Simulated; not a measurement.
# Current across vacuum gaps: Li(100) / 3.5 Å vacuum / Li(100) and others

The current across several gaps between the same faces, first Li(100) / 3.5 Å vacuum / Li(100).

Calculated with an electronic-structure code; plane-wave DFT, PBEsol, PAW files; density and current solved under bias between two reservoirs (Landauer), atoms on ideal sites.

## Step 1: The structure

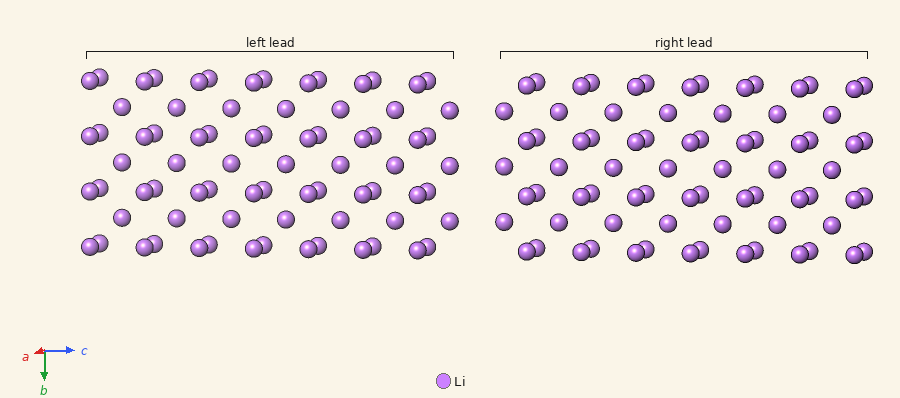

Start, viewed from the side, with the c axis across the page; lithium purple. 1×3×1 cells are drawn. Some periodic images of atoms are drawn too.

The cell holds 28 atoms: 28 Li. Its edges and angles: a = 3.510 Å, b = 3.510 Å, c = 63.130 Å, α = 90.0°, β = 90.0°, γ = 90.0°. It derives from Li. Regions: left lead, 14 atoms (14 Li); right lead, 14 atoms (14 Li). Vacuum lies along c.

## Step 2: The sweep at 3.5 Å

The density is solved on a 6×6 mesh with one point along the slab's normal, since vacuum closes the cell; the transmission takes a finer 12×12 mesh, because tunnelling weighs small parts of the zone. The current is taken at 300 K, and the energy step of 0.036 eV resolves that Fermi function; the density is filled with the wider smearing of 0.1 eV, which the coarser mesh needs. The outer part of each lead acts as a reservoir.

input.yaml

```yaml
crystal:
  lattice:
    - [3.51, 0.0, 0.0]
    - [0.0, 3.51, 0.0]
    - [0.0, 0.0, 63.13]
  atoms:
    - { symbol: Li, position: [0.0, 0.0, 0.1108823064] }
    - { symbol: Li, position: [0.5, 0.5, 0.1386820846] }
    - { symbol: Li, position: [0.0, 0.0, 0.1664818628] }
    - { symbol: Li, position: [0.5, 0.5, 0.1942816411] }
    - { symbol: Li, position: [0.0, 0.0, 0.2220814193] }
    - { symbol: Li, position: [0.5, 0.5, 0.2498811975] }
    - { symbol: Li, position: [0.0, 0.0, 0.2776809758] }
    - { symbol: Li, position: [0.5, 0.5, 0.305480754] }
    - { symbol: Li, position: [0.0, 0.0, 0.3332805322] }
    - { symbol: Li, position: [0.5, 0.5, 0.3610803105] }
    - { symbol: Li, position: [0.0, 0.0, 0.3888800887] }
    - { symbol: Li, position: [0.5, 0.5, 0.4166798669] }
    - { symbol: Li, position: [0.0, 0.0, 0.4444796452] }
    - { symbol: Li, position: [0.5, 0.5, 0.4722794234] }
    - { symbol: Li, position: [0.5, 0.5, 0.5277205766] }
    - { symbol: Li, position: [0.0, 0.0, 0.5555203548] }
    - { symbol: Li, position: [0.5, 0.5, 0.5833201331] }
    - { symbol: Li, position: [0.0, 0.0, 0.6111199113] }
    - { symbol: Li, position: [0.5, 0.5, 0.6389196895] }
    - { symbol: Li, position: [0.0, 0.0, 0.6667194678] }
    - { symbol: Li, position: [0.5, 0.5, 0.694519246] }
    - { symbol: Li, position: [0.0, 0.0, 0.7223190242] }
    - { symbol: Li, position: [0.5, 0.5, 0.7501188025] }
    - { symbol: Li, position: [0.0, 0.0, 0.7779185807] }
    - { symbol: Li, position: [0.5, 0.5, 0.8057183589] }
    - { symbol: Li, position: [0.0, 0.0, 0.8335181372] }
    - { symbol: Li, position: [0.5, 0.5, 0.8613179154] }
    - { symbol: Li, position: [0.0, 0.0, 0.8891176936] }
kpoints:
  mp_grid: { grid: [6, 6, 1] }
hamiltonian:
  xc: pbesol
scf:
  occupations: { method: fermi_dirac, width: 0.1 }
  max_iter: 80
output:
  current_voltage:
    leads: [[6, 8], [20, 22]]
    bias: [0.25, 0.5, 1.0]
    kmesh: [12, 12]
    de: 0.036
    electrode_ends: [13, 14]
  write_potential: true
  write_density: true
  volumetric_format: npy
  elf: true
```

Launch:

```console
$ dft run input.yaml --threads 8 --pin off --max-ram 14336MiB --backend cpu --events-out ev --progress --plain --runs-dir out
```

Numbers of over 12 decimals in the logs are rounded to 6 here.

Output:

```text
Engine: dft, x86_64-unknown-linux-gnu
Pseudopotentials: kind: paw
Pseudopotential: Li, paw, valence charge 3, recommended cutoff 420 eV (normal), Li.paw
Functional definition: PBEsol
  exchange = pbesol_x
  correlation = pbesol_c
Crystal: 28 atoms, lattice volume = 777.768 Å³
Basis set: ecut = 420 eV, 15175 PW (Γ)
Bands: 70, of which v1, the nominal top of the filled ones, is band 42 counted from 1 (41 counted from 0)
Symmetry: 16 space group operations
Space group: P4/mmm (ITA 123), of the structure as read, at distance tolerance 9.2e-5 Å
k-points: 10 of 36
Non-local potential: Li, projectors of the file, l = 0: 3, l = 1: 2, l = 2: 1
PAW form: soft (Blöchl's): semilocal exchange-correlation on the pseudo side does not see the compensation charge
PAW one-centre angular grid: Li, 110 points (default); XC on 64 Gauss nodes
Initial density: superposition of atomic densities (neutral atoms: chi_scale 0, normalization atom), corrected by the library's trained network
Initial wavefunctions: pseudopotential atomic-orbital guess
Functional: x = pbesol(κ = 0.804, μ = 0.123457), c = pbesol(β = 0.046)
SCF iter   1: F=—  HF=-5682.978725 eV  |F-HF|=—  |Δ(HF+E_count)|=         —  Δρ=1.49e-3  dr2=9.31e-1  ethr=1.77e-3  ⟨swp⟩=14.4  Hψ=4991  notcnv=0  defer=44
preconditioner: auto → LDOS  [metal: Δε(μ)=0.047 eV  Ē_g=3.658 eV  σ=0.100 eV  W_gap=0.12  n_scr=80 (ndim 8)  ℏωp=7.0 eV  f_vac=0.164  D(μ)=13.98/eV (n_scr^D=56)  β→1.0]
SCF iter   2: F=—  HF=-5682.955159 eV  |F-HF|=—  |Δ(HF+E_count)|=   2.36e-2  Δρ=3.64e-4  dr2=1.46e-3  ethr=1.11e-3  ⟨swp⟩=1.5  Hψ=834  notcnv=0  defer=53
SCF iter   3: F=—  HF=-5682.954612 eV  |F-HF|=—  |Δ(HF+E_count)|=   5.47e-4  Δρ=6.47e-5  dr2=1.42e-4  ethr=1.74e-6  ⟨swp⟩=2.1  Hψ=987  notcnv=0  defer=53
SCF iter   4: F=—  HF=-5682.954610 eV  |F-HF|=—  |Δ(HF+E_count)|=   1.89e-6  Δρ=2.07e-5  dr2=1.31e-5  ethr=1.69e-7  ⟨swp⟩=1.5  Hψ=642  notcnv=0  defer=53
SCF iter   5: F=—  HF=-5682.954668 eV  |F-HF|=—  |Δ(HF+E_count)|=   5.81e-5  Δρ=3.67e-6  dr2=3.25e-7  ethr=1.56e-8  ⟨swp⟩=1.9  Hψ=707  notcnv=0  defer=53
SCF iter   6: F=-5682.954669 eV  HF=-5682.954669 eV  |F-HF|=6.16e-9  |Δ(HF+E_count)|=   3.79e-8  Δρ=7.77e-7  dr2=2.26e-8  ethr=1.19e-10  ⟨swp⟩=28.5  Hψ=3831  notcnv=0
SCF 1 converged in 6 iterations: F = -5682.954669 eV  dr2 = 2.26e-8
  greatest PAW one-centre occupation: 0.999 electrons in one spin orbital (limit 2), on the Li atom at site 26 (counted from 0), in its partial waves of l = 0
bias +0 V, iteration  1: dr2 9.46e-4 eV, mean Fermi level 0.0059 eV
bias +0 V, iteration  2: dr2 1.68e-5 eV, mean Fermi level 0.0073 eV
bias +0 V, iteration  3: dr2 1.48e-6 eV, mean Fermi level 0.0075 eV
bias +0 V, iteration  4: dr2 1.16e-7 eV, mean Fermi level 0.0077 eV
bias +0 V, iteration  5: dr2 4.54e-9 eV, mean Fermi level 0.0077 eV
bias +0.25 V, iteration  1: dr2 2.20e1 eV, mean Fermi level 0.0083 eV
bias +0.25 V, iteration  2: dr2 8.99e-3 eV, mean Fermi level 0.0051 eV
bias +0.25 V, iteration  3: dr2 4.75e-4 eV, mean Fermi level 0.0069 eV
bias +0.25 V, iteration  4: dr2 3.26e-6 eV, mean Fermi level 0.0068 eV
bias +0.25 V, iteration  5: dr2 1.62e-7 eV, mean Fermi level 0.0068 eV
bias +0.25 V, iteration  6: dr2 1.03e-8 eV, mean Fermi level 0.0068 eV
bias +0.5 V, iteration  1: dr2 9.01e-3 eV, mean Fermi level 0.0053 eV
bias +0.5 V, iteration  2: dr2 1.48e-4 eV, mean Fermi level 0.0054 eV
bias +0.5 V, iteration  3: dr2 1.98e-5 eV, mean Fermi level 0.0054 eV
bias +0.5 V, iteration  4: dr2 5.40e-7 eV, mean Fermi level 0.0054 eV
bias +0.5 V, iteration  5: dr2 1.14e-8 eV, mean Fermi level 0.0054 eV
bias +1 V, iteration  1: dr2 1.03e-1 eV, mean Fermi level 0.0002 eV
bias +1 V, iteration  2: dr2 1.03e-2 eV, mean Fermi level -0.0008 eV
bias +1 V, iteration  3: dr2 1.80e-3 eV, mean Fermi level -0.0012 eV
bias +1 V, iteration  4: dr2 9.49e-6 eV, mean Fermi level -0.0014 eV
bias +1 V, iteration  5: dr2 2.33e-6 eV, mean Fermi level -0.0013 eV
bias +1 V, iteration  6: dr2 1.10e-7 eV, mean Fermi level -0.0013 eV
bias +1 V, iteration  7: dr2 2.32e-8 eV, mean Fermi level -0.0013 eV
transmission: 82 of 784 steps passed
transmission: 166 of 784 steps passed
[...]
transmission: 784 of 784 steps passed
WARN: The output density's exchange-correlation potential varies sharply where the density is thin. Do not read a vacuum level from v_tot or v_xc, or from such a field of the output density. On a cell that repeats whose density bears no net charge and no dipole along the vacuum's axis use v_es (v_loc + v_h of the components); under efield.dipole_correction with no amplitude use v_es + v_field, which holds any externa [...]
SCF converged after 6 iterations
Free energy (F): -5682.954669 eV
Harris-Foulkes:  -5682.954669 eV  (|F-HF|=6.16e-9)
Internal energy: -5682.498455 eV  (E = F + TS)
E sigma→0 (E₀):  -5682.726562 eV
Entropy (-TS):   -0.456214 eV (-16.293 meV/atom)
Fermi energy:    0.006954 eV
--- Per-component energies (eV) ---
  E_band       = -2617.518962
  E_kinetic    = 583.931875
  E_local      = -21819.388109  (includes V_loc(G=0)·N_el)
  E_nonlocal   = -930.500470
  E_hartree    = 10112.727209
  E_xc         = -271.929270
  E_vxc        = -351.923354  (∫ρ·V_xc dr)
  E_paw        = -548.290250  (= ΣΔE_a)
  E_vpaw       = -325.084024  (= ΣTr[D̂ρ^β])
  E_aug_tail   = 0.000318  (compensation charges beyond the density's cutoff)
  E_ewald      = 7190.950241
  E_smearing   = -0.456214  (= −TS)
  E_closure    = -0.000000  (closes the sum)
  Σ components = -5682.954669   (vs F -5682.954669, Δ=0.00e0)
--- Band table (eV; the first three rows and the last of 10) ---
  k-point 0: bands = [... 38 lower, -2.0717, -1.9292, -1.5799, -1.3734, -1.0320, -0.7533, -0.4253, -0.0781, ... 24 higher]
  k-point 1: bands = [... 38 lower, -1.8149, -1.6785, -1.3253, -1.1273, -0.7820, -0.5138, -0.1833, 0.1513, ... 24 higher]
  k-point 2: bands = [... 38 lower, -1.0632, -0.9476, -0.6004, -0.4364, -0.1104, 0.1022, 0.3789, 0.6107, ... 24 higher]
  k-point 9: bands = [... 38 lower, 0.7660, 0.7660, 1.0979, 1.0979, 1.1392, 1.1392, 1.5522, 1.5522, ... 24 higher]
--- Current–voltage curve ---
  leads      : [6, 8] from 7.00 to 29.81 and [20, 22] from 33.32 to 56.13 Å, reservoirs outside 21.52 and 41.61
  electrodes : end at 29.81 and 33.32 Å
  density    : 121 bands, filled at a thermal energy of 1.000e-1 eV; current at 300 K
  bias (V)   current (A)   every other point   every other energy   edges, levels   drop (V)   electrons moved   misfit (meV)   iterations
        +0      0.0000e0            0.0000e0             0.0000e0        0.0000e0     +0.000            0.00e0           18.2   5
     +0.25     1.3068e-5           1.3155e-5            1.3046e-5      3.8980e-10     +0.152           2.92e-3           18.8   6
      +0.5     2.5680e-5           2.5683e-5            2.5751e-5       7.2071e-9     +0.310           5.44e-3           22.1   5
        +1     4.6224e-5           4.6720e-5            4.6215e-5       3.2522e-9     +0.652           8.90e-3           63.4   7
  At 0 V the conductance is 5.2694e-5 S, 4.2771e14 S/m².
```

The job ended after 95 s (8 threads of AMD EPYC 9R45, shared host; peak memory 4.8 GiB).

The column dr2 measures how far the density is from self-consistency, as an energy; F and HF (Harris–Foulkes) agree once it is small.

Numbers from this step:

* free energy: -5682.9547 eV
* energy at zero smearing: -5682.7266 eV
* Fermi energy: 0.006954 eV
* conductance at 0 V: 4.28e14 S/m²
* conductance at 0 V per cell: 0.6801 G₀
* current at 0.25 V: 1.31e-5 A
* voltage drop at 0.25 V: 0.1521 V
* current at 0.5 V: 2.57e-5 A
* voltage drop at 0.5 V: 0.3103 V
* current at 1 V: 4.62e-5 A
* voltage drop at 1 V: 0.6525 V
* cell area: 12.32 Å²
* I/V at the lowest positive bias, per cell: 0.6746 G₀

Cell area 12.320 Å². Current through one cell, I against bias:

```csv
bias (V),"current through one cell, I (μA)"
0.000,0
0.250,13.1
0.500,25.7
1.000,46.2
```

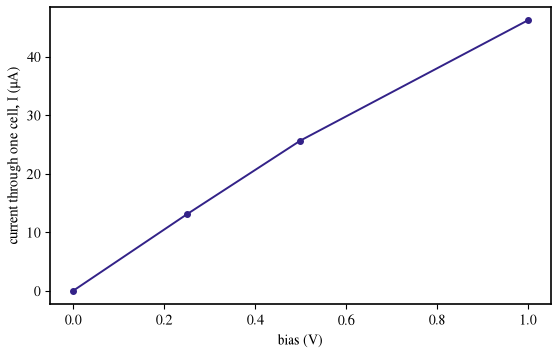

Current through one cell, I, plotted against bias.

Curves for up to five of the biases; the window between the two Fermi levels is ±V/2. The transmission per spin, zone mean by energy, zero at the mean Fermi level; read off at these points:

```csv
energy (eV),0 V,0.25 V,0.5 V,1 V
-0.70,-,-,-,0.427
-0.60,-,-,-,0.458
-0.50,-,-,0.501,0.479
-0.40,-,-,0.537,0.523
-0.30,-,0.557,0.573,0.538
-0.20,0.592,0.584,0.602,0.562
-0.18,0.612,0.615,0.606,0.543
-0.10,0.650,0.635,0.634,0.627
0.00,0.674,0.686,0.677,0.637
0.04,0.695,0.699,0.695,0.643
0.10,0.716,0.721,0.720,0.607
0.14,0.735,0.684,0.725,0.665
0.18,0.749,0.751,0.730,0.608
0.20,0.739,0.747,0.729,0.640
0.22,0.735,0.744,0.724,0.662
0.29,-,0.751,0.705,0.625
0.30,-,0.746,0.713,0.622
0.32,-,0.734,0.731,0.616
0.40,-,-,0.713,0.592
0.50,-,-,0.673,0.583
0.60,-,-,-,0.622
0.70,-,-,-,0.621
```

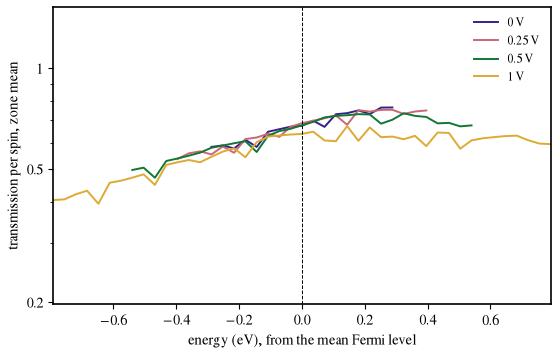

Transmission per spin, zone mean, plotted against energy.

Table of open channels of the leads at 0 V, zone mean by energy, zero at the Fermi level:

```csv
energy (eV),channels left,channels right
-0.288,1.03,1.03
-0.252,1.03,1.03
-0.216,1.03,1.03
-0.180,1.12,1.12
-0.144,1.12,1.12
-0.108,1.17,1.17
-0.072,1.17,1.17
-0.036,1.17,1.17
0.000,1.23,1.23
0.036,1.23,1.23
0.072,1.17,1.17
0.108,1.23,1.23
0.144,1.28,1.28
0.180,1.28,1.28
0.216,1.23,1.23
0.252,1.34,1.34
0.288,1.34,1.34
```

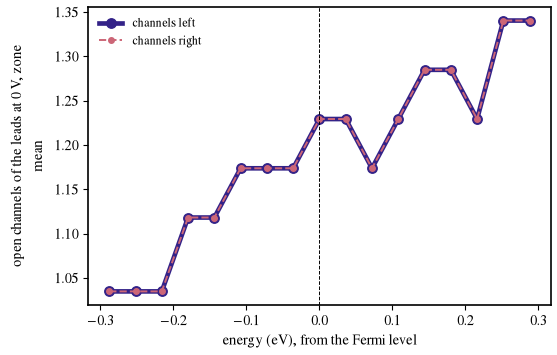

Open channels of the leads at 0 V, zone mean, plotted against energy.

The Hartree potential energy less that at 0 V, planar mean by z:

```csv
z (Å),0.25 V (eV),0.5 V (eV),1 V (eV)
2.5,0.0613,0.122,0.244
5.0,0.115,0.230,0.460
7.5,0.124,0.248,0.492
10.0,0.119,0.238,0.476
12.5,0.112,0.224,0.449
15.0,0.0897,0.182,0.376
17.5,0.0886,0.178,0.357
20.0,0.0743,0.153,0.320
22.5,0.0704,0.145,0.298
25.0,0.0884,0.175,0.345
27.5,0.0779,0.157,0.319
30.0,0.0613,0.122,0.246
32.5,-0.0367,-0.0623,-0.0704
35.0,-0.0855,-0.172,-0.338
37.5,-0.0770,-0.146,-0.262
40.0,-0.0753,-0.156,-0.355
42.5,-0.0807,-0.165,-0.341
45.0,-0.0806,-0.164,-0.345
47.5,-0.0911,-0.189,-0.404
50.0,-0.108,-0.219,-0.445
52.5,-0.118,-0.239,-0.486
55.0,-0.124,-0.249,-0.501
57.5,-0.121,-0.245,-0.494
60.0,-0.0728,-0.148,-0.300
62.5,-0.0135,-0.0289,-0.0597
```

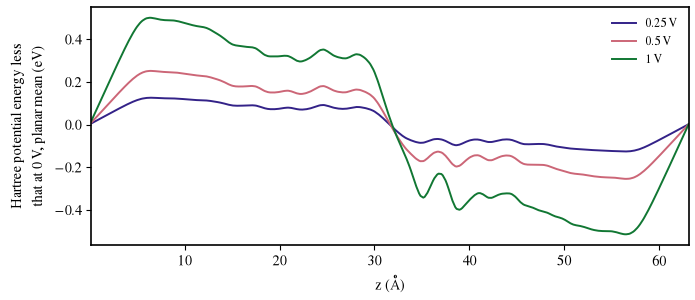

Hartree potential energy less that at 0 V, planar mean against z.

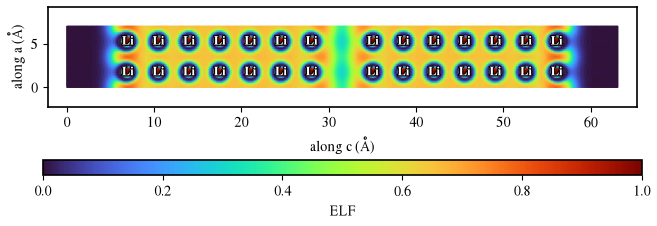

ELF in the ca plane at fractional y = 0.000, with atoms of Li within 0.2 Å of it. It is the smooth field of the valence electrons, not physical close to the nuclei. The map starts off the cell's origin, so that atoms lie inside it.

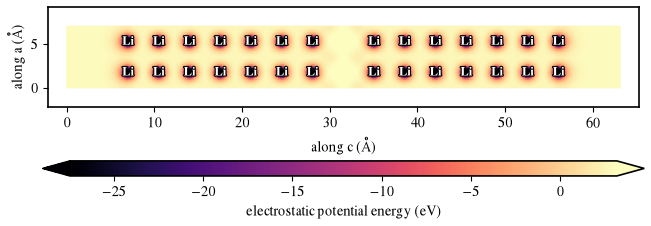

Electrostatic potential energy in the ca plane at fractional y = 0.000, with atoms of Li within 0.2 Å of it. With pseudopotentials it is smooth inside the atoms' cores, unlike the true potential. The map starts off the cell's origin, so that atoms lie inside it.

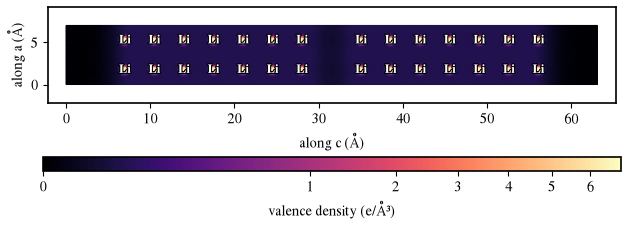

Valence density in the ca plane at fractional y = 0.000, with atoms of Li within 0.2 Å of it. It is the smooth field of the valence electrons, not physical close to the nuclei. The map starts off the cell's origin, so that atoms lie inside it. The colour scale is stretched toward low values.

I/V at 0.25 V is 0.6746 G0 per cell.

By hand: at 1 V the transmission averages 0.596 per spin between −V/2 and V/2, so I ≈ G0 T V = 7.748×10⁻⁵ S × 0.596 × 1 V = 4.6e-5 A, against 4.6e-5 A from the program's sum.

## Step 3: The sweep at 4.5 Å, gap 4.5 A, plane to plane

The gap changes to 4.5 Å.

The cell differs from the one that the last finished run ended in (c 63.130 → 64.130 Å).

input.yaml

```yaml
crystal:
  lattice:
    - [3.51, 0.0, 0.0]
    - [0.0, 3.51, 0.0]
    - [0.0, 0.0, 64.13]
  atoms:
    - { symbol: Li, position: [0.0, 0.0, 0.1091532824] }
    - { symbol: Li, position: [0.5, 0.5, 0.1365195696] }
    - { symbol: Li, position: [0.0, 0.0, 0.1638858569] }
    - { symbol: Li, position: [0.5, 0.5, 0.1912521441] }
    - { symbol: Li, position: [0.0, 0.0, 0.2186184313] }
    - { symbol: Li, position: [0.5, 0.5, 0.2459847185] }
    - { symbol: Li, position: [0.0, 0.0, 0.2733510058] }
    - { symbol: Li, position: [0.5, 0.5, 0.300717293] }
    - { symbol: Li, position: [0.0, 0.0, 0.3280835802] }
    - { symbol: Li, position: [0.5, 0.5, 0.3554498675] }
    - { symbol: Li, position: [0.0, 0.0, 0.3828161547] }
    - { symbol: Li, position: [0.5, 0.5, 0.4101824419] }
    - { symbol: Li, position: [0.0, 0.0, 0.4375487291] }
    - { symbol: Li, position: [0.5, 0.5, 0.4649150164] }
    - { symbol: Li, position: [0.5, 0.5, 0.5350849836] }
    - { symbol: Li, position: [0.0, 0.0, 0.5624512709] }
    - { symbol: Li, position: [0.5, 0.5, 0.5898175581] }
    - { symbol: Li, position: [0.0, 0.0, 0.6171838453] }
    - { symbol: Li, position: [0.5, 0.5, 0.6445501325] }
    - { symbol: Li, position: [0.0, 0.0, 0.6719164198] }
    - { symbol: Li, position: [0.5, 0.5, 0.699282707] }
    - { symbol: Li, position: [0.0, 0.0, 0.7266489942] }
    - { symbol: Li, position: [0.5, 0.5, 0.7540152815] }
    - { symbol: Li, position: [0.0, 0.0, 0.7813815687] }
    - { symbol: Li, position: [0.5, 0.5, 0.8087478559] }
    - { symbol: Li, position: [0.0, 0.0, 0.8361141431] }
    - { symbol: Li, position: [0.5, 0.5, 0.8634804304] }
    - { symbol: Li, position: [0.0, 0.0, 0.8908467176] }
kpoints:
  mp_grid: { grid: [6, 6, 1] }
hamiltonian:
  xc: pbesol
scf:
  occupations: { method: fermi_dirac, width: 0.1 }
  max_iter: 80
output:
  current_voltage:
    leads: [[6, 8], [20, 22]]
    bias: [0.25, 0.5, 1.0]
    kmesh: [12, 12]
    de: 0.036
    electrode_ends: [13, 14]
  write_potential: true
  write_density: true
  volumetric_format: npy
```

Output:

```text
[...]
Crystal: 28 atoms, lattice volume = 790.088 Å³
Basis set: ecut = 420 eV, 15419 PW (Γ)
Bands: 70, of which v1, the nominal top of the filled ones, is band 42 counted from 1 (41 counted from 0)
Symmetry: 16 space group operations
[...]
k-points: 10 of 36
[...]
k-point 2: bands = [... 38 lower, -1.0678, -1.0138, -0.5953, -0.5095, -0.1076, 0.0211, 0.3656, 0.5275, ... 24 higher]
  k-point 9: bands = [... 38 lower, 0.7161, 0.7161, 1.0702, 1.0702, 1.0839, 1.0839, 1.5312, 1.5312, ... 24 higher]
--- Current–voltage curve ---
[...]
electrodes : end at 29.82 and 34.31 Å
  density    : 123 bands, filled at a thermal energy of 1.000e-1 eV; current at 300 K
[...]
At 0 V the conductance is 2.9424e-5 S, 2.3883e14 S/m².
[key lines of the parts left out:]
SCF converged after 6 iterations
Free energy (F): -5682.810961 eV
Fermi energy:    -0.033186 eV
```

Wall time 97 s (8 threads); peak memory 4.7 GiB.

Numbers from this step:

* free energy: -5682.8110 eV
* energy at zero smearing: -5682.5814 eV
* Fermi energy: -0.03319 eV
* conductance at 0 V: 2.39e14 S/m²
* conductance at 0 V per cell: 0.3798 G₀
* current at 0.25 V: 7.35e-6 A
* voltage drop at 0.25 V: 0.2006 V
* current at 0.5 V: 1.46e-5 A
* voltage drop at 0.5 V: 0.4009 V
* current at 1 V: 2.73e-5 A
* voltage drop at 1 V: 0.8060 V
* I/V at the lowest positive bias, per cell: 0.3795 G₀

Cell area 12.320 Å². The current through one cell, I by bias:

```csv
bias (V),"current through one cell, I (μA)"
0.000,0
0.250,7.35
0.500,14.6
1.000,27.3
```

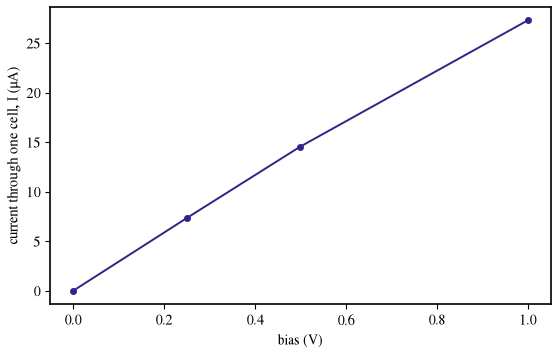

Current through one cell, I, plotted against bias.

I/V at 0.25 V is 0.3795 G0 per cell, against 0.6746 at 3.5 Å.

(Continued in part 2 of 2.)

[Logs are printed without paths, hosts, clocks, repeated set-up lines and the standing remarks that a program may print on its own settings, such as how far it seeks lower states.]

[Hosts, paths, dates, database ids (printed as entryN), source tags and the programs' standing remarks are cut or masked in the printed files.]
